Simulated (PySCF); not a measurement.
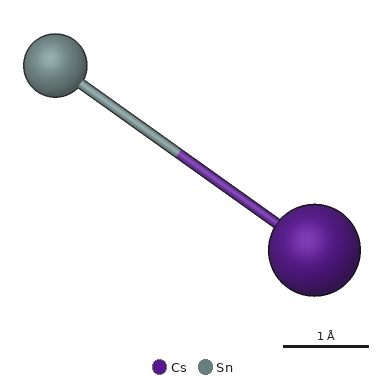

A diatomic species, drawn at its PBE0/def2-SVPD (UKS) bond length. State: charge −1, triplet. Singly occupied orbitals: π↑↑. Program: PySCF 2.14.0; Cs def2-SVPD with ECP46, Sn def2-SVPD with ECP28; scalar-relativistic core potentials.

Give the equilibrium distance, the harmonic wavenumber and the dissociation energy to ground-configuration atoms with B2PLYP/def2-SVPD (UKS); B3LYP/def2-SVPD (UKS); PBE/def2-SVPD (UKS); PBE0/def2-SVPD (UKS); r2SCAN/def2-SVPD (UKS); r2SCANh/def2-SVPD (UKS).

The species is CsSn(-).

```tsv
level	r_e (Å)	ω_e (cm⁻¹)	D_e (eV)
B2PLYP/def2-SVPD (UKS)	3.865	64	0.96
B3LYP/def2-SVPD (UKS)	3.853	64	1.01
PBE/def2-SVPD (UKS)	3.800	66	1.11
PBE0/def2-SVPD (UKS)	3.806	67	1.03
r2SCAN/def2-SVPD (UKS)	3.815	66	1.03
r2SCANh/def2-SVPD (UKS)	3.814	67	1.01
```

The determinant isn't a pure spin state (⟨S²⟩ up to 2.90).
